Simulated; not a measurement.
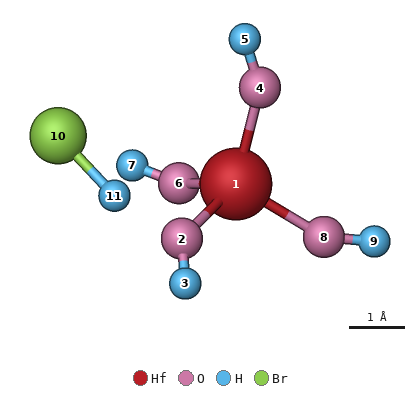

**Figure 1.** The starting structure (ball-and-stick view, seen at a tilt; atoms are numbered from 1 in the order of the input). Sticks mark near contacts.

## Run report: HfH5BrO4, molecular dynamics (part 1 of 5)

System: HfH5BrO4.
Method: RKS PBE/def2-SVP.

It belongs to a series of runs on one base structure; here: dynamics from the highest image of the converged band. Figures and captions count atoms from 1; the log counts them from 0 in places.

## The input
```yaml
crystal:
  periodic: [false, false, false]
  atoms:
    - { symbol: Hf, position_ang: [-0.223317, -0.284941, 0.100571] }
    - { symbol: O, position_ang: [-0.02194, 0.168001, 2.076445] }
    - { symbol: H, position_ang: [-0.347872, -0.133436, 2.940494] }
    - { symbol: O, position_ang: [1.517145, -0.604126, -0.691238] }
    - { symbol: H, position_ang: [2.371123, -0.266404, -0.995723] }
    - { symbol: O, position_ang: [-1.203316, 1.13052, -0.810014] }
    - { symbol: H, position_ang: [-1.098895, 2.078135, -0.989902] }
    - { symbol: O, position_ang: [-1.29467, -1.894483, -0.024035] }
    - { symbol: H, position_ang: [-1.553562, -2.743948, -0.404863] }
    - { symbol: Br, position_ang: [1.454713, 2.675298, 1.422801] }
    - { symbol: H, position_ang: [0.722793, 1.449783, 2.018562] }
basis:
  gaussian: { orbitals: def2-SVP }
hamiltonian:
  xc: pbe
md:
  timestep: 0.5
  n_steps: 200
  ensemble: nve
  temperature: 300.0
  initial_velocities: maxwell_boltzmann
  seed: 11646
```

Launched with:
```bash
dft run input.yaml --threads 4 --pin off --max-ram 5120MiB --backend cpu --events-out ev --progress --plain --runs-dir out
```

## Log
```
Engine: dft, aarch64-unknown-linux-gnu
Functional definition: PBE
  parameter kappa = 0.804
  parameter beta = 0.06672455060314922
  exchange = pbe_x(kappa = kappa, mu = beta*pi^2/3)
  correlation = pbe_c(beta = beta)
1521 factors; their error is unknown
mean field evaluation 1: about -79574.2217 eV, gradient 1.1e2 eV
mean field evaluation 2: about -79410.5983 eV, gradient 2.9e2 eV
mean field evaluation 4: about -79595.2649 eV, gradient 2.7e1 eV
mean field evaluation 8: about -79596.6811 eV, gradient 3.3e-1 eV
mean field evaluation 16: about -79596.5629 eV, gradient 4.7e-3 eV
mean field -79596.56288551 eV, -2925.1197335544 hartree, gradient 2.0e-5 eV, S^2 0.000000; 0 other end points of the search recorded, 0 dependent functions left out
the calculation of the forces begins
reference -79596.56296505 eV, -2925.1197364773 hartree; 42, 42 occupied and 103, 103 virtual orbitals, 1521 factors
md step     0: t =     0.00 fs  T =   300.0 K  F+E_penalty+E_count = -79596.56288551 eV  E_kin = 0.349002 eV  conserved = -79596.21388351 eV  (31 SCF iters)
these checks for a lower state are left out or cut short: starts, cluster_reference, orbital_swaps, neighbouring_geometries, increment
1521 factors; their error is unknown
mean field -79596.55669621 eV, -2925.1195061017 hartree, gradient 7.9e-6 eV, S^2 0.000000; 0 other end points of the search recorded, 0 dependent functions left out
the calculation of the forces begins
reference -79596.55677574 eV, -2925.1195090244 hartree; 42, 42 occupied and 103, 103 virtual orbitals, 1521 factors
md step     1: t =     0.50 fs  T =   294.9 K  F+E_penalty+E_count = -79596.55669621 eV  E_kin = 0.343065 eV  conserved = -79596.21363164 eV  (31 SCF iters)
[... from here on the SCF iterations and repeated set-up lines of each step are left out, up to the last step ...]
md step     2: t =     1.00 fs  T =   282.1 K  F+E_penalty+E_count = -79596.54138036 eV  E_kin = 0.328185 eV  conserved = -79596.21319556 eV  (32 SCF iters)
md step     3: t =     1.50 fs  T =   267.1 K  F+E_penalty+E_count = -79596.52351637 eV  E_kin = 0.310740 eV  conserved = -79596.21277678 eV  (32 SCF iters)
md step     4: t =     2.00 fs  T =   255.4 K  F+E_penalty+E_count = -79596.50959227 eV  E_kin = 0.297072 eV  conserved = -79596.21252028 eV  (32 SCF iters)
md step     5: t =     2.50 fs  T =   250.3 K  F+E_penalty+E_count = -79596.50364808 eV  E_kin = 0.291153 eV  conserved = -79596.21249556 eV  (32 SCF iters)
md step     6: t =     3.00 fs  T =   252.2 K  F+E_penalty+E_count = -79596.50609462 eV  E_kin = 0.293391 eV  conserved = -79596.21270358 eV  (34 SCF iters)
md step     7: t =     3.50 fs  T =   258.4 K  F+E_penalty+E_count = -79596.51368296 eV  E_kin = 0.300600 eV  conserved = -79596.21308251 eV  (33 SCF iters)
md step     8: t =     4.00 fs  T =   263.9 K  F+E_penalty+E_count = -79596.52054123 eV  E_kin = 0.307034 eV  conserved = -79596.21350713 eV  (33 SCF iters)
md step     9: t =     4.50 fs  T =   263.4 K  F+E_penalty+E_count = -79596.52023038 eV  E_kin = 0.306433 eV  conserved = -79596.21379716 eV  (32 SCF iters)
md step    10: t =     5.00 fs  T =   253.4 K  F+E_penalty+E_count = -79596.50860822 eV  E_kin = 0.294843 eV  conserved = -79596.21376565 eV  (33 SCF iters)
md step    11: t =     5.50 fs  T =   234.9 K  F+E_penalty+E_count = -79596.48663143 eV  E_kin = 0.273291 eV  conserved = -79596.21334015 eV  (32 SCF iters)
md step    12: t =     6.00 fs  T =   213.6 K  F+E_penalty+E_count = -79596.46121027 eV  E_kin = 0.248506 eV  conserved = -79596.21270391 eV  (32 SCF iters)
md step    13: t =     6.50 fs  T =   197.7 K  F+E_penalty+E_count = -79596.44220048 eV  E_kin = 0.229934 eV  conserved = -79596.21226613 eV  (33 SCF iters)
md step    14: t =     7.00 fs  T =   192.5 K  F+E_penalty+E_count = -79596.43624604 eV  E_kin = 0.223891 eV  conserved = -79596.21235460 eV  (33 SCF iters)
md step    15: t =     7.50 fs  T =   196.9 K  F+E_penalty+E_count = -79596.44199755 eV  E_kin = 0.229098 eV  conserved = -79596.21289983 eV  (33 SCF iters)
md step    16: t =     8.00 fs  T =   204.3 K  F+E_penalty+E_count = -79596.45113022 eV  E_kin = 0.237630 eV  conserved = -79596.21350039 eV  (33 SCF iters)
md step    17: t =     8.50 fs  T =   206.7 K  F+E_penalty+E_count = -79596.45424511 eV  E_kin = 0.240456 eV  conserved = -79596.21378878 eV  (32 SCF iters)
md step    18: t =     9.00 fs  T =   200.1 K  F+E_penalty+E_count = -79596.44648860 eV  E_kin = 0.232819 eV  conserved = -79596.21366968 eV  (34 SCF iters)
md step    19: t =     9.50 fs  T =   185.7 K  F+E_penalty+E_count = -79596.42925442 eV  E_kin = 0.215975 eV  conserved = -79596.21327975 eV  (33 SCF iters)
md step    20: t =    10.00 fs  T =   168.0 K  F+E_penalty+E_count = -79596.40829941 eV  E_kin = 0.195469 eV  conserved = -79596.21283059 eV  (33 SCF iters)
md step    21: t =    10.50 fs  T =   153.0 K  F+E_penalty+E_count = -79596.39050972 eV  E_kin = 0.178012 eV  conserved = -79596.21249796 eV  (33 SCF iters)
md step    22: t =    11.00 fs  T =   145.0 K  F+E_penalty+E_count = -79596.38108446 eV  E_kin = 0.168702 eV  conserved = -79596.21238221 eV  (33 SCF iters)
md step    23: t =    11.50 fs  T =   145.6 K  F+E_penalty+E_count = -79596.38185845 eV  E_kin = 0.169349 eV  conserved = -79596.21250914 eV  (33 SCF iters)
md step    24: t =    12.00 fs  T =   153.0 K  F+E_penalty+E_count = -79596.39084080 eV  E_kin = 0.178000 eV  conserved = -79596.21284084 eV  (33 SCF iters)
md step    25: t =    12.50 fs  T =   163.0 K  F+E_penalty+E_count = -79596.40285078 eV  E_kin = 0.189573 eV  conserved = -79596.21327753 eV  (32 SCF iters)
md step    26: t =    13.00 fs  T =   169.8 K  F+E_penalty+E_count = -79596.41117831 eV  E_kin = 0.197519 eV  conserved = -79596.21365901 eV  (33 SCF iters)
md step    27: t =    13.50 fs  T =   168.8 K  F+E_penalty+E_count = -79596.41017569 eV  E_kin = 0.196386 eV  conserved = -79596.21378969 eV  (33 SCF iters)
md step    28: t =    14.00 fs  T =   158.8 K  F+E_penalty+E_count = -79596.39827044 eV  E_kin = 0.184741 eV  conserved = -79596.21352967 eV  (33 SCF iters)
md step    29: t =    14.50 fs  T =   143.5 K  F+E_penalty+E_count = -79596.37991328 eV  E_kin = 0.166967 eV  conserved = -79596.21294640 eV  (32 SCF iters)
md step    30: t =    15.00 fs  T =   130.6 K  F+E_penalty+E_count = -79596.36427607 eV  E_kin = 0.151894 eV  conserved = -79596.21238197 eV  (33 SCF iters)
md step    31: t =    15.50 fs  T =   127.0 K  F+E_penalty+E_count = -79596.35998220 eV  E_kin = 0.147733 eV  conserved = -79596.21224894 eV  (32 SCF iters)
md step    32: t =    16.00 fs  T =   134.4 K  F+E_penalty+E_count = -79596.36903580 eV  E_kin = 0.156379 eV  conserved = -79596.21265652 eV  (32 SCF iters)
md step    33: t =    16.50 fs  T =   147.8 K  F+E_penalty+E_count = -79596.38524434 eV  E_kin = 0.171948 eV  conserved = -79596.21329669 eV  (32 SCF iters)
md step    34: t =    17.00 fs  T =   159.0 K  F+E_penalty+E_count = -79596.39871974 eV  E_kin = 0.184981 eV  conserved = -79596.21373920 eV  (32 SCF iters)
md step    35: t =    17.50 fs  T =   162.1 K  F+E_penalty+E_count = -79596.40232125 eV  E_kin = 0.188550 eV  conserved = -79596.21377076 eV  (32 SCF iters)
md step    36: t =    18.00 fs  T =   156.1 K  F+E_penalty+E_count = -79596.39509262 eV  E_kin = 0.181635 eV  conserved = -79596.21345754 eV  (32 SCF iters)
md step    37: t =    18.50 fs  T =   144.8 K  F+E_penalty+E_count = -79596.38151054 eV  E_kin = 0.168506 eV  conserved = -79596.21300476 eV  (32 SCF iters)
md step    38: t =    19.00 fs  T =   133.9 K  F+E_penalty+E_count = -79596.36843439 eV  E_kin = 0.155821 eV  conserved = -79596.21261323 eV  (32 SCF iters)
md step    39: t =    19.50 fs  T =   128.5 K  F+E_penalty+E_count = -79596.36193973 eV  E_kin = 0.149526 eV  conserved = -79596.21241380 eV  (33 SCF iters)
md step    40: t =    20.00 fs  T =   131.3 K  F+E_penalty+E_count = -79596.36517038 eV  E_kin = 0.152714 eV  conserved = -79596.21245645 eV  (33 SCF iters)
md step    41: t =    20.50 fs  T =   141.6 K  F+E_penalty+E_count = -79596.37746578 eV  E_kin = 0.164742 eV  conserved = -79596.21272336 eV  (32 SCF iters)
md step    42: t =    21.00 fs  T =   156.0 K  F+E_penalty+E_count = -79596.39463910 eV  E_kin = 0.181502 eV  conserved = -79596.21313687 eV  (33 SCF iters)
md step    43: t =    21.50 fs  T =   169.1 K  F+E_penalty+E_count = -79596.41027206 eV  E_kin = 0.196711 eV  conserved = -79596.21356093 eV  (32 SCF iters)
md step    44: t =    22.00 fs  T =   175.5 K  F+E_penalty+E_count = -79596.41795456 eV  E_kin = 0.204145 eV  conserved = -79596.21380992 eV  (32 SCF iters)
md step    45: t =    22.50 fs  T =   172.3 K  F+E_penalty+E_count = -79596.41420713 eV  E_kin = 0.200498 eV  conserved = -79596.21370933 eV  (32 SCF iters)
md step    46: t =    23.00 fs  T =   161.4 K  F+E_penalty+E_count = -79596.40104398 eV  E_kin = 0.187814 eV  conserved = -79596.21322978 eV  (31 SCF iters)
md step    47: t =    23.50 fs  T =   149.2 K  F+E_penalty+E_count = -79596.38615001 eV  E_kin = 0.173538 eV  conserved = -79596.21261152 eV  (31 SCF iters)
md step    48: t =    24.00 fs  T =   143.4 K  F+E_penalty+E_count = -79596.37904717 eV  E_kin = 0.166769 eV  conserved = -79596.21227793 eV  (33 SCF iters)
md step    49: t =    24.50 fs  T =   148.1 K  F+E_penalty+E_count = -79596.38478002 eV  E_kin = 0.172290 eV  conserved = -79596.21249050 eV  (33 SCF iters)
md step    50: t =    25.00 fs  T =   160.8 K  F+E_penalty+E_count = -79596.40011751 eV  E_kin = 0.187029 eV  conserved = -79596.21308820 eV  (33 SCF iters)
md step    51: t =    25.50 fs  T =   173.9 K  F+E_penalty+E_count = -79596.41590224 eV  E_kin = 0.202258 eV  conserved = -79596.21364376 eV  (33 SCF iters)
md step    52: t =    26.00 fs  T =   180.1 K  F+E_penalty+E_count = -79596.42337127 eV  E_kin = 0.209535 eV  conserved = -79596.21383669 eV  (33 SCF iters)
md step    53: t =    26.50 fs  T =   176.6 K  F+E_penalty+E_count = -79596.41910799 eV  E_kin = 0.205472 eV  conserved = -79596.21363571 eV  (33 SCF iters)
md step    54: t =    27.00 fs  T =   165.5 K  F+E_penalty+E_count = -79596.40578936 eV  E_kin = 0.192578 eV  conserved = -79596.21321167 eV  (33 SCF iters)
md step    55: t =    27.50 fs  T =   152.1 K  F+E_penalty+E_count = -79596.38974614 eV  E_kin = 0.176969 eV  conserved = -79596.21277664 eV  (33 SCF iters)
md step    56: t =    28.00 fs  T =   142.0 K  F+E_penalty+E_count = -79596.37767565 eV  E_kin = 0.165185 eV  conserved = -79596.21249020 eV  (33 SCF iters)
md step    57: t =    28.50 fs  T =   139.0 K  F+E_penalty+E_count = -79596.37407579 eV  E_kin = 0.161647 eV  conserved = -79596.21242870 eV  (33 SCF iters)
md step    58: t =    29.00 fs  T =   143.8 K  F+E_penalty+E_count = -79596.37993630 eV  E_kin = 0.167339 eV  conserved = -79596.21259770 eV  (33 SCF iters)
md step    59: t =    29.50 fs  T =   154.4 K  F+E_penalty+E_count = -79596.39260987 eV  E_kin = 0.179665 eV  conserved = -79596.21294491 eV  (33 SCF iters)
md step    60: t =    30.00 fs  T =   166.2 K  F+E_penalty+E_count = -79596.40667764 eV  E_kin = 0.193313 eV  conserved = -79596.21336447 eV  (32 SCF iters)
md step    61: t =    30.50 fs  T =   173.7 K  F+E_penalty+E_count = -79596.41571491 eV  E_kin = 0.202019 eV  conserved = -79596.21369640 eV  (32 SCF iters)
md step    62: t =    31.00 fs  T =   172.9 K  F+E_penalty+E_count = -79596.41486715 eV  E_kin = 0.201111 eV  conserved = -79596.21375597 eV  (31 SCF iters)
md step    63: t =    31.50 fs  T =   163.5 K  F+E_penalty+E_count = -79596.40365776 eV  E_kin = 0.190224 eV  conserved = -79596.21343404 eV  (33 SCF iters)
md step    64: t =    32.00 fs  T =   150.1 K  F+E_penalty+E_count = -79596.38744078 eV  E_kin = 0.174598 eV  conserved = -79596.21284282 eV  (32 SCF iters)
md step    65: t =    32.50 fs  T =   140.2 K  F+E_penalty+E_count = -79596.37544163 eV  E_kin = 0.163095 eV  conserved = -79596.21234634 eV  (31 SCF iters)
md step    66: t =    33.00 fs  T =   140.0 K  F+E_penalty+E_count = -79596.37521220 eV  E_kin = 0.162895 eV  conserved = -79596.21231721 eV  (32 SCF iters)
md step    67: t =    33.50 fs  T =   149.9 K  F+E_penalty+E_count = -79596.38717196 eV  E_kin = 0.174384 eV  conserved = -79596.21278821 eV  (32 SCF iters)
md step    68: t =    34.00 fs  T =   164.0 K  F+E_penalty+E_count = -79596.40414778 eV  E_kin = 0.190736 eV  conserved = -79596.21341202 eV  (33 SCF iters)
md step    69: t =    34.50 fs  T =   174.2 K  F+E_penalty+E_count = -79596.41646172 eV  E_kin = 0.202675 eV  conserved = -79596.21378634 eV  (33 SCF iters)
md step    70: t =    35.00 fs  T =   175.6 K  F+E_penalty+E_count = -79596.41799531 eV  E_kin = 0.204244 eV  conserved = -79596.21375153 eV  (33 SCF iters)
md step    71: t =    35.50 fs  T =   168.0 K  F+E_penalty+E_count = -79596.40883202 eV  E_kin = 0.195424 eV  conserved = -79596.21340793 eV  (33 SCF iters)
md step    72: t =    36.00 fs  T =   155.6 K  F+E_penalty+E_count = -79596.39396084 eV  E_kin = 0.180996 eV  conserved = -79596.21296492 eV  (33 SCF iters)
md step    73: t =    36.50 fs  T =   144.0 K  F+E_penalty+E_count = -79596.38012883 eV  E_kin = 0.167520 eV  conserved = -79596.21260888 eV  (33 SCF iters)
md step    74: t =    37.00 fs  T =   137.9 K  F+E_penalty+E_count = -79596.37288846 eV  E_kin = 0.160440 eV  conserved = -79596.21244886 eV  (33 SCF iters)
md step    75: t =    37.50 fs  T =   139.5 K  F+E_penalty+E_count = -79596.37478500 eV  E_kin = 0.162269 eV  conserved = -79596.21251574 eV  (33 SCF iters)
md step    76: t =    38.00 fs  T =   147.8 K  F+E_penalty+E_count = -79596.38478132 eV  E_kin = 0.171999 eV  conserved = -79596.21278253 eV  (32 SCF iters)
md step    77: t =    38.50 fs  T =   159.5 K  F+E_penalty+E_count = -79596.39869198 eV  E_kin = 0.185520 eV  conserved = -79596.21317247 eV  (33 SCF iters)
md step    78: t =    39.00 fs  T =   169.3 K  F+E_penalty+E_count = -79596.41047377 eV  E_kin = 0.196917 eV  conserved = -79596.21355633 eV  (33 SCF iters)
md step    79: t =    39.50 fs  T =   172.4 K  F+E_penalty+E_count = -79596.41434854 eV  E_kin = 0.200588 eV  conserved = -79596.21376064 eV  (33 SCF iters)
md step    80: t =    40.00 fs  T =   166.7 K  F+E_penalty+E_count = -79596.40753522 eV  E_kin = 0.193910 eV  conserved = -79596.21362503 eV  (33 SCF iters)
md step    81: t =    40.50 fs  T =   154.2 K  F+E_penalty+E_count = -79596.39257311 eV  E_kin = 0.179436 eV  conserved = -79596.21313720 eV  (32 SCF iters)
md step    82: t =    41.00 fs  T =   141.6 K  F+E_penalty+E_count = -79596.37724015 eV  E_kin = 0.164693 eV  conserved = -79596.21254668 eV  (33 SCF iters)
md step    83: t =    41.50 fs  T =   136.1 K  F+E_penalty+E_count = -79596.37060654 eV  E_kin = 0.158344 eV  conserved = -79596.21226239 eV  (32 SCF iters)
md step    84: t =    42.00 fs  T =   141.4 K  F+E_penalty+E_count = -79596.37695786 eV  E_kin = 0.164446 eV  conserved = -79596.21251173 eV  (33 SCF iters)
md step    85: t =    42.50 fs  T =   154.2 K  F+E_penalty+E_count = -79596.39250396 eV  E_kin = 0.179395 eV  conserved = -79596.21310920 eV  (33 SCF iters)
md step    86: t =    43.00 fs  T =   167.1 K  F+E_penalty+E_count = -79596.40808430 eV  E_kin = 0.194450 eV  conserved = -79596.21363390 eV  (33 SCF iters)
md step    87: t =    43.50 fs  T =   173.3 K  F+E_penalty+E_count = -79596.41539727 eV  E_kin = 0.201605 eV  conserved = -79596.21379240 eV  (32 SCF iters)
md step    88: t =    44.00 fs  T =   170.2 K  F+E_penalty+E_count = -79596.41155936 eV  E_kin = 0.197984 eV  conserved = -79596.21357566 eV  (32 SCF iters)
md step    89: t =    44.50 fs  T =   160.2 K  F+E_penalty+E_count = -79596.39950152 eV  E_kin = 0.186340 eV  conserved = -79596.21316201 eV  (33 SCF iters)
md step    90: t =    45.00 fs  T =   148.4 K  F+E_penalty+E_count = -79596.38540061 eV  E_kin = 0.172643 eV  conserved = -79596.21275796 eV  (32 SCF iters)
md step    91: t =    45.50 fs  T =   140.1 K  F+E_penalty+E_count = -79596.37548432 eV  E_kin = 0.162978 eV  conserved = -79596.21250672 eV  (32 SCF iters)
md step    92: t =    46.00 fs  T =   138.6 K  F+E_penalty+E_count = -79596.37370242 eV  E_kin = 0.161233 eV  conserved = -79596.21246974 eV  (32 SCF iters)
md step    93: t =    46.50 fs  T =   144.4 K  F+E_penalty+E_count = -79596.38065762 eV  E_kin = 0.168014 eV  conserved = -79596.21264375 eV  (33 SCF iters)
md step    94: t =    47.00 fs  T =   155.3 K  F+E_penalty+E_count = -79596.39361328 eV  E_kin = 0.180634 eV  conserved = -79596.21297906 eV  (33 SCF iters)
md step    95: t =    47.50 fs  T =   166.7 K  F+E_penalty+E_count = -79596.40733469 eV  E_kin = 0.193956 eV  conserved = -79596.21337829 eV  (32 SCF iters)
md step    96: t =    48.00 fs  T =   173.7 K  F+E_penalty+E_count = -79596.41572198 eV  E_kin = 0.202031 eV  conserved = -79596.21369132 eV  (33 SCF iters)
md step    97: t =    48.50 fs  T =   172.3 K  F+E_penalty+E_count = -79596.41422827 eV  E_kin = 0.200488 eV  conserved = -79596.21374065 eV  (32 SCF iters)
md step    98: t =    49.00 fs  T =   162.6 K  F+E_penalty+E_count = -79596.40255155 eV  E_kin = 0.189131 eV  conserved = -79596.21342007 eV  (32 SCF iters)
md step    99: t =    49.50 fs  T =   148.9 K  F+E_penalty+E_count = -79596.38603429 eV  E_kin = 0.173193 eV  conserved = -79596.21284149 eV  (32 SCF iters)
md step   100: t =    50.00 fs  T =   138.7 K  F+E_penalty+E_count = -79596.37371044 eV  E_kin = 0.161346 eV  conserved = -79596.21236397 eV  (32 SCF iters)
md step   101: t =    50.50 fs  T =   138.0 K  F+E_penalty+E_count = -79596.37284524 eV  E_kin = 0.160496 eV  conserved = -79596.21234941 eV  (33 SCF iters)
md step   102: t =    51.00 fs  T =   146.8 K  F+E_penalty+E_count = -79596.38364331 eV  E_kin = 0.170824 eV  conserved = -79596.21281965 eV  (32 SCF iters)
md step   103: t =    51.50 fs  T =   159.5 K  F+E_penalty+E_count = -79596.39895289 eV  E_kin = 0.185528 eV  conserved = -79596.21342460 eV  (31 SCF iters)
md step   104: t =    52.00 fs  T =   168.1 K  F+E_penalty+E_count = -79596.40938537 eV  E_kin = 0.195614 eV  conserved = -79596.21377162 eV  (32 SCF iters)
md step   105: t =    52.50 fs  T =   168.1 K  F+E_penalty+E_count = -79596.40923335 eV  E_kin = 0.195517 eV  conserved = -79596.21371663 eV  (32 SCF iters)
md step   106: t =    53.00 fs  T =   159.5 K  F+E_penalty+E_count = -79596.39888381 eV  E_kin = 0.185513 eV  conserved = -79596.21337059 eV  (32 SCF iters)
md step   107: t =    53.50 fs  T =   146.5 K  F+E_penalty+E_count = -79596.38335820 eV  E_kin = 0.170415 eV  conserved = -79596.21294320 eV  (32 SCF iters)
md step   108: t =    54.00 fs  T =   134.6 K  F+E_penalty+E_count = -79596.36916061 eV  E_kin = 0.156550 eV  conserved = -79596.21261085 eV  (31 SCF iters)
md step   109: t =    54.50 fs  T =   128.1 K  F+E_penalty+E_count = -79596.36147826 eV  E_kin = 0.149010 eV  conserved = -79596.21246799 eV  (32 SCF iters)
md step   110: t =    55.00 fs  T =   129.0 K  F+E_penalty+E_count = -79596.36258398 eV  E_kin = 0.150046 eV  conserved = -79596.21253756 eV  (32 SCF iters)
md step   111: t =    55.50 fs  T =   136.3 K  F+E_penalty+E_count = -79596.37139788 eV  E_kin = 0.158605 eV  conserved = -79596.21279259 eV  (32 SCF iters)
md step   112: t =    56.00 fs  T =   146.8 K  F+E_penalty+E_count = -79596.38392027 eV  E_kin = 0.170756 eV  conserved = -79596.21316427 eV  (32 SCF iters)
```

The PBE/def2-SVP dynamics run behind this (11 atoms in its input) took 6.9 min of wall time on 4 threads of Arm Neoverse V1, with a peak memory of 0.22 GiB. The host was shared, and the program was a development build.
